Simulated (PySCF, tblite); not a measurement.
# Si₂H₆Se: metal-cation adducts, part 2 of 3

tblite 0.8.0 and PySCF 2.14.0. Atoms count from 0.

### 8 Relaxing the molecule at PBE0-D3(BJ)/def2-SVP

This step treats CuH6SeSi2+, `[SiH3][Se][SiH3].[Cu+]`.

What the job is given:

```
{"job": {"xc": "PBE0", "basis": "def2-SVP", "d3": "d3bj", "grid": 1, "kind": "geom"}, "charge": 1, "multiplicity": 1}
Si     1.777873     0.570654     0.479472
Se     0.237897     0.576965    -1.339949
Si    -1.729777    -0.504408    -0.532712
H      1.750515    -0.809025     0.960056
H      3.010150     0.963083    -0.192506
H      1.182937     1.547673     1.382178
H     -1.221361    -1.694900     0.145158
H     -2.450334    -0.764966    -1.772729
H     -2.284888     0.517742     0.345431
Cu     1.116169    -0.487969    -3.161088
```

The log of the run:

```text
step   0  E = -4622.97920573  max force = 0.020330
step   1  E = -4622.98456583  max force = 0.003906
step   2  E = -4622.98626013  max force = 0.002490
step   3  E = -4622.98653711  max force = 0.001952
step   4  E = -4622.98657879  max force = 0.002183
step   5  E = -4622.98651573  max force = 0.003101
step   6  E = -4622.98665046  max force = 0.001351
step   7  E = -4622.98668097  max force = 0.000404
step   8  E = -4622.98667958  max force = 0.000274
optimisation converged
```

Run time: 86 s. Hardware: 1 thread of Arm Neoverse V1, shared host; peak memory 0.61 GiB.

Along the way: (the energy doesn't fall at every step)

```
step  energy from step 0 (eV)  largest force component (eV/Å)
   0                   0.0000                          1.0454
   1                  -0.1459                          0.2009
   2                  -0.1920                          0.1280
   3                  -0.1995                          0.1004
   4                  -0.2006                          0.1123
   5                  -0.1989                          0.1595
   6                  -0.2026                          0.0695
   7                  -0.2034                          0.0208
   8                  -0.2034                          0.0141
```

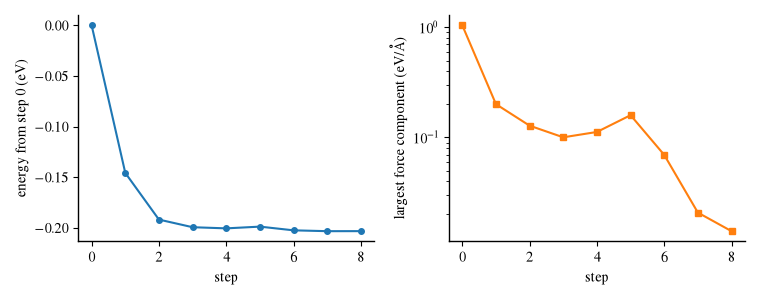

Energy and force, step by step.

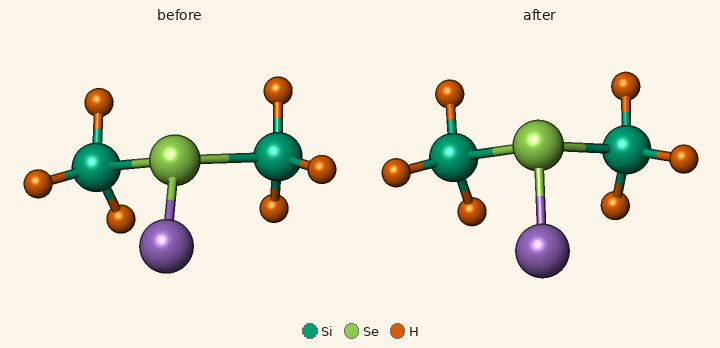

Before and after, at one scale.

Distances of close pairs at the start and the end, largest changes first:

```
   bond  before (Å)  after (Å)  change (Å)
 Si0–H4       1.457      1.484      +0.027
 Si2–H7       1.458      1.484      +0.027
 Si0–H5       1.457      1.484      +0.026
 Si2–H8       1.457      1.484      +0.026
Si0–Se1       2.384      2.358      -0.026
Se1–Si2       2.386      2.360      -0.026
 Si0–H3       1.461      1.487      +0.026
 Si2–H6       1.461      1.487      +0.026
```

The end geometry stands in the next job.

```
                         at the end point                value
  point group (found at 0.08 Å tolerance)                   Cs
rotational constants (GHz, main isotopes)  1.851, 1.336, 0.974
```

### 9 Single point (CuH₆SeSi₂+): wB97X-D3(BJ)/def2-TZVP

Geometry: PBE0-D3(BJ)/def2-SVP.

What the job is given:

```
{"job": {"kind": "sp", "xc": "wB97X", "basis": "def2-TZVP", "d3": "d3bj", "grid": 2}, "charge": 1, "multiplicity": 1}
Si     1.721615     0.714401     0.129853
Se     0.027789     0.707695    -1.510157
Si    -1.598295    -0.514784    -0.313611
H      1.832453    -0.671951     0.655565
H      2.930249     1.147226    -0.615134
H      1.263346     1.685972     1.153107
H     -0.913107    -1.694860     0.276659
H     -2.595609    -0.885299    -1.348649
H     -2.112916     0.427377     0.710346
Cu     0.833156    -1.002372    -2.823527
```

The log of the run:

```text
coarse grid: 42432 points
cycle   1  E = -4624.0324232955  dE = -7.526e-01  |g| = 2.236e+00  |ddm| = 2.494e+00
cycle   2  E = -4623.3436998491  dE =  6.887e-01  |g| = 3.929e+00  |ddm| = 1.669e+00
cycle   3  E = -4624.4532605558  dE = -1.110e+00  |g| = 2.682e-01  |ddm| = 9.313e-01
cycle   4  E = -4624.4610367770  dE = -7.776e-03  |g| = 4.168e-02  |ddm| = 1.451e-01
cycle   5  E = -4624.4613442271  dE = -3.075e-04  |g| = 1.715e-02  |ddm| = 3.334e-02
cycle   6  E = -4624.4614292869  dE = -8.506e-05  |g| = 4.944e-03  |ddm| = 1.999e-02
cycle   7  E = -4624.4614440982  dE = -1.481e-05  |g| = 2.946e-03  |ddm| = 8.291e-03
cycle   8  E = -4624.4614501155  dE = -6.017e-06  |g| = 9.891e-04  |ddm| = 6.498e-03
final grid: 82200 points
cycle   9  E = -4624.4614175496  dE = -1.034e-06  |g| = 1.068e-03  |ddm| = 2.416e-03
cycle  10  E = -4624.4614177120  dE = -1.624e-07  |g| = 2.235e-03  |ddm| = 1.661e-03
cycle  11  E = -4624.4614181049  dE = -3.928e-07  |g| = 3.112e-04  |ddm| = 5.511e-04
cycle  12  E = -4624.4614183111  dE = -2.063e-07  |g| = 1.833e-04  |ddm| = 1.533e-03
cycle  13  E = -4624.4614183457  dE = -3.460e-08  |g| = 2.790e-05  |ddm| = 7.952e-04
cycle  14  E = -4624.4614183462  dE = -4.420e-10  |g| = 9.698e-06  |ddm| = 7.059e-05
converged SCF energy = -4624.4614183462
```

Run time: 18 s. Hardware: 1 thread of Arm Neoverse V1, shared host; peak memory 0.93 GiB.

### 10 Geometry optimisation with GFN2-xTB

This step treats H₆KSeSi₂+, `[SiH3][Se][SiH3].[K+]`.

What the job is given:

```
{"job": {"kind": "relax", "xc": "GFN2-xTB", "basis": "xTB"}, "charge": 1, "multiplicity": 1}
Si     1.594500     0.459200     0.419800
Se     0.381200     0.096100    -1.514500
Si    -1.536100    -0.489500    -0.430400
H      1.693000    -0.768900     1.214500
H      2.926100     0.918900     0.005300
H      0.912200     1.516900     1.248100
H     -1.352600    -1.665900     0.435200
H     -2.516000    -0.795800    -1.509500
H     -2.056300     0.642400     0.395100
K      1.613800    -0.021900    -4.644500
```

The log of the run:

```text
step      E/eV     max force
  0    -261.26270    1.528
  1    -261.32598    1.001
  2    -261.38425    0.461
  3    -261.39713    0.449
  4    -261.44028    0.336
  5    -261.44782    0.280
  6    -261.45302    0.161
  7    -261.45435    0.161
  8    -261.45613    0.159
  9    -261.45849    0.160
 10    -261.46165    0.255
 11    -261.46556    0.307
 12    -261.47121    0.298
 13    -261.47894    0.306
 14    -261.48550    0.223
 15    -261.48935    0.117
 16    -261.49027    0.074
 17    -261.49062    0.065
 18    -261.49141    0.102
 19    -261.49229    0.107
 20    -261.49303    0.065
 21    -261.49328    0.032
 22    -261.49337    0.027
 23    -261.49345    0.024
 24    -261.49360    0.035
 25    -261.49379    0.045
 26    -261.49402    0.054
 27    -261.49427    0.054
 28    -261.49454    0.046
 29    -261.49476    0.037
 30    -261.49489    0.028
 31    -261.49497    0.026
 32    -261.49504    0.025
 33    -261.49515    0.033
 34    -261.49533    0.045
 35    -261.49557    0.058
 36    -261.49581    0.057
 37    -261.49597    0.040
 38    -261.49607    0.034
 39    -261.49614    0.037
 40    -261.49624    0.033
 41    -261.49636    0.033
 42    -261.49645    0.026
 43    -261.49649    0.011
 44    -261.49650    0.005
```

Along the way: (not every step is listed)

```
step  energy from step 0 (eV)  largest force (eV/Å)
   0                   0.0000                1.5284
   1                  -0.0633                1.0006
   2                  -0.1216                0.4608
   3                  -0.1344                0.4490
   4                  -0.1776                0.3362
   5                  -0.1851                0.2797
   6                  -0.1903                0.1607
   7                  -0.1916                0.1607
   8                  -0.1934                0.1593
  11                  -0.2029                0.3066
  14                  -0.2228                0.2227
  17                  -0.2279                0.0650
  20                  -0.2303                0.0653
  23                  -0.2308                0.0244
  26                  -0.2313                0.0541
  29                  -0.2321                0.0373
  32                  -0.2323                0.0253
  35                  -0.2329                0.0575
  38                  -0.2334                0.0345
  39                  -0.2334                0.0372
  40                  -0.2335                0.0326
  41                  -0.2337                0.0330
  42                  -0.2337                0.0265
  43                  -0.2338                0.0106
  44                  -0.2338                0.0047
```

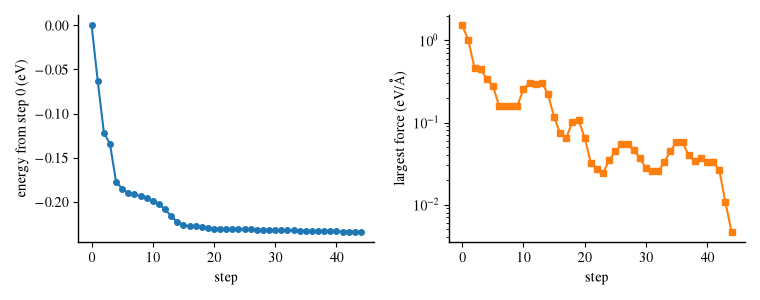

Energy and force, step by step.

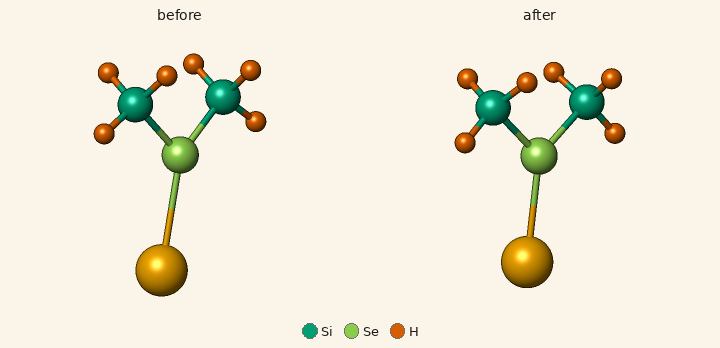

The geometry before (left) and after (right).

Close pairs (by a distance rule), those that changed most:

```
   bond  before (Å)  after (Å)  change (Å)
 Se1–K9       3.366      3.090      -0.276
Se1–Si2       2.279      2.330      +0.051
 Si0–H5       1.507      1.459      -0.048
 Si2–H8       1.494      1.459      -0.036
 Si2–H7       1.489      1.459      -0.030
Si0–Se1       2.312      2.328      +0.016
 Si2–H6       1.472      1.459      -0.013
 Si0–H4       1.468      1.460      -0.009
```

The end geometry stands in the next job.

### 11 Infrared spectrum with GFN2-xTB

What the job is given:

```
{"job": {"kind": "ir", "xc": "GFN2-xTB", "basis": "xTB"}, "charge": 1, "multiplicity": 1}
Si     1.692323     0.503394     0.511369
Se     0.407326     0.088660    -1.385621
Si    -1.645171    -0.519322    -0.465096
H      1.733026    -0.784026     1.196901
H      2.946287     0.927790    -0.103806
H      0.946399     1.541840     1.213187
H     -1.331099    -1.693752     0.341720
H     -2.418655    -0.774182    -1.676005
H     -2.038321     0.655068     0.305517
K      1.367699    -0.054059    -4.319103
```

The log of the run:

```text
mode    cm-1     km/mol
  1      11.2     14.47
  2      42.0      6.71
  3      54.0      0.87
  4      57.4      0.18
  5      87.9      2.43
  6     101.5     10.52
  7     317.6     66.39
  8     320.3     47.56
  9     499.8      0.07
 10     510.0     46.69
 11     516.8     25.17
 12     542.7      7.00
 13     698.8      0.97
 14     717.4    270.90
 15     722.4      0.84
 16     730.5     51.44
 17     731.6    742.85
 18     743.8    564.75
 19    2280.9    122.81
 20    2285.4     25.85
 21    2295.8     62.86
 22    2302.6     10.46
 23    2308.2    312.60
 24    2313.0    322.84
ZPE 126.754  H(298)-E 155.493  G(298)-E 30.439 kJ/mol  S 419.43 J/(mol K)
```

Which atoms move in the most intense modes:

```
cm⁻¹  km/mol                               atoms
 318    66.4        Si2 52 %, Se1 31 %, Si0 13 %
 717   270.9           H4 32 %, H7 29 %, H5 11 %
 732   742.9  H4 24 %, H3 22 %, H5 19 %, H6 10 %
 744   564.8  H8 19 %, H6 19 %, H5 19 %, H3 19 %
2281   122.8                    H4 68 %, H3 13 %
2296    62.9  H3 42 %, H6 25 %, H7 12 %, H4 11 %
2308   312.6           H6 42 %, H3 32 %, H7 14 %
2313   322.8                    H5 42 %, H8 40 %
```

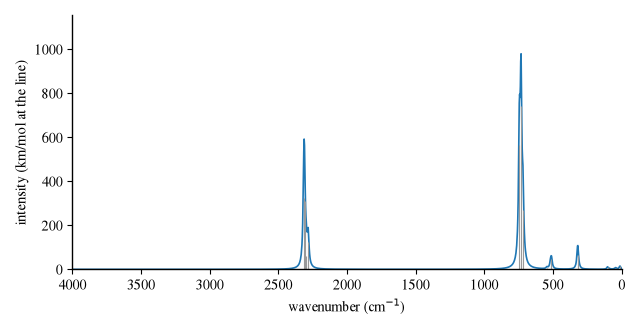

The infrared spectrum from these modes, unscaled. Lines are broadened to a width of 14 cm⁻¹ (Lorentzian).

### 12 Geometry optimisation at PBE0-D3(BJ)/def2-SVP

This step treats H6KSeSi2+, `[SiH3][Se][SiH3].[K+]`.

The job, as its differences from that of step 11:

```diff
@@ -1,2 +1,2 @@
-{"job": {"kind": "ir", "xc": "GFN2-xTB", "basis": "xTB"}, "charge": 1, "multiplicity": 1}
+{"job": {"xc": "PBE0", "basis": "def2-SVP", "d3": "d3bj", "grid": 1, "kind": "geom"}, "charge": 1, "multiplicity": 1}
 Si     1.692323     0.503394     0.511369
```

The log of the run:

```text
step   0  E = -3582.69253144  max force = 0.021421
step   1  E = -3582.69765497  max force = 0.004882
step   2  E = -3582.69781202  max force = 0.001117
step   3  E = -3582.69785018  max force = 0.001246
step   4  E = -3582.69761715  max force = 0.003016
step   5  E = -3582.69780961  max force = 0.001301
step   6  E = -3582.69783843  max force = 0.000438
step   7  E = -3582.69785405  max force = 0.000207
optimisation converged
```

Run time: 57 s. Hardware: 1 thread of Arm Neoverse V1, shared host; peak memory 0.65 GiB.

Along the way: (the energy doesn't fall at every step)

```
step  energy from step 0 (eV)  largest force component (eV/Å)
   0                   0.0000                          1.1015
   1                  -0.1394                          0.2510
   2                  -0.1437                          0.0574
   3                  -0.1447                          0.0641
   4                  -0.1384                          0.1551
   5                  -0.1436                          0.0669
   6                  -0.1444                          0.0225
   7                  -0.1448                          0.0106
```

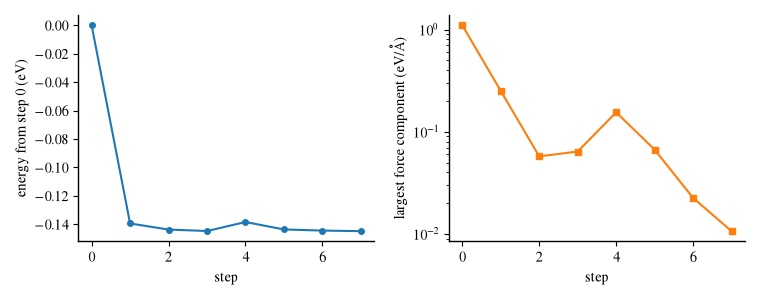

Energy and largest force along the relaxation.

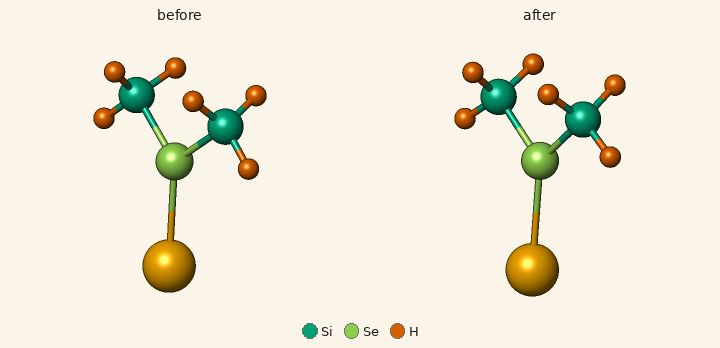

Before and after, at one scale.

Close pairs (by a distance rule), those that changed most:

```
   bond  before (Å)  after (Å)  change (Å)
 Se1–K9       3.090      3.202      +0.112
 Si0–H5       1.459      1.488      +0.029
 Si2–H8       1.459      1.488      +0.029
 Si0–H4       1.460      1.488      +0.028
 Si0–H3       1.459      1.487      +0.028
 Si2–H6       1.459      1.487      +0.028
 Si2–H7       1.459      1.487      +0.027
Se1–Si2       2.330      2.313      -0.018
```

The next job starts from the end point, and lists it.

```
                         at the end point                value
  point group (found at 0.08 Å tolerance)                   C1
rotational constants (GHz, main isotopes)  2.461, 0.914, 0.678
```

### 13 Single point (H₆KSeSi₂+): wB97X-D3(BJ)/def2-TZVP

Geometry: PBE0-D3(BJ)/def2-SVP.

What the job is given:

```
{"job": {"kind": "sp", "xc": "wB97X", "basis": "def2-TZVP", "d3": "d3bj", "grid": 2}, "charge": 1, "multiplicity": 1}
Si     1.685374     0.460404     0.360628
Se     0.373555    -0.058292    -1.475458
Si    -1.611019    -0.463670    -0.359640
H      1.821332    -0.753900     1.208940
H      2.992603     0.883170    -0.211283
H      1.020303     1.565643     1.102039
H     -1.408858    -1.629862     0.541198
H     -2.595326    -0.749593    -1.436288
H     -1.954638     0.762180     0.409715
K      1.342477    -0.123598    -4.527015
```

The log of the run:

```text
coarse grid: 42224 points
cycle   1  E = -3583.9368013821  dE = -9.585e-01  |g| = 3.702e-01  |ddm| = 2.343e+00
cycle   2  E = -3583.9645454949  dE = -2.774e-02  |g| = 1.936e-01  |ddm| = 4.189e-01
cycle   3  E = -3583.9704290573  dE = -5.884e-03  |g| = 2.495e-02  |ddm| = 1.416e-01
cycle   4  E = -3583.9707358911  dE = -3.068e-04  |g| = 6.332e-03  |ddm| = 4.223e-02
cycle   5  E = -3583.9707555959  dE = -1.970e-05  |g| = 1.984e-03  |ddm| = 1.073e-02
cycle   6  E = -3583.9707568676  dE = -1.272e-06  |g| = 6.403e-04  |ddm| = 2.373e-03
final grid: 81840 points
cycle   7  E = -3583.9705734607  dE = -2.770e-07  |g| = 5.233e-04  |ddm| = 1.472e-03
cycle   8  E = -3583.9705734938  dE = -3.311e-08  |g| = 4.252e-04  |ddm| = 5.403e-04
cycle   9  E = -3583.9705735109  dE = -1.713e-08  |g| = 4.226e-05  |ddm| = 2.140e-04
cycle  10  E = -3583.9705735132  dE = -2.260e-09  |g| = 9.086e-06  |ddm| = 1.209e-04
converged SCF energy = -3583.9705735132
```

Run time: 12 s. Hardware: 1 thread of Arm Neoverse V1, shared host; peak memory 0.85 GiB.

(Continued in part 3 of 3.)
